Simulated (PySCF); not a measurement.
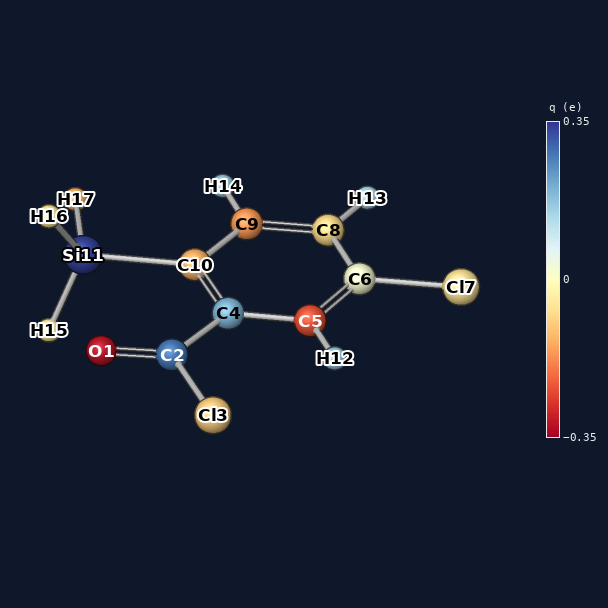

Atoms are coloured by their ESP-fitted charges. Computed geometry: GFN2-xTB optimisation. No frequency run is at hand to confirm it as a minimum. Level of theory: PBE0/pcSseg-1, gas phase (PySCF 2.14.0).

> Which atom carries the highest charge (most positive or least negative)?

Si11 (0.34 e).

> And the lowest?

O1 (−0.32 e).

Give the ESP-fitted charges atom by atom.

| atom | value (e) |
| --- | --- |
| O1 | −0.32 |
| C2 | 0.28 |
| Cl3 | −0.09 |
| C4 | 0.19 |
| C5 | −0.24 |
| C6 | 0.02 |
| Cl7 | −0.05 |
| C8 | −0.07 |
| C9 | −0.16 |
| C10 | −0.13 |
| Si11 | 0.34 |
| H12 | 0.17 |
| H13 | 0.14 |
| H14 | 0.16 |
| H15 | −0.05 |
| H16 | −0.05 |
| H17 | −0.13 |

The geometry is semi-empirical. Around Si such bond lengths and angles can be off by a tenth of an ångström or more and by several degrees, and values that hang on the shape move with them.

The PBE0/pcSseg-1 NMR shielding run behind this (17 atoms in its input) took 1.8 min (wall time) on one thread (processor not recorded).
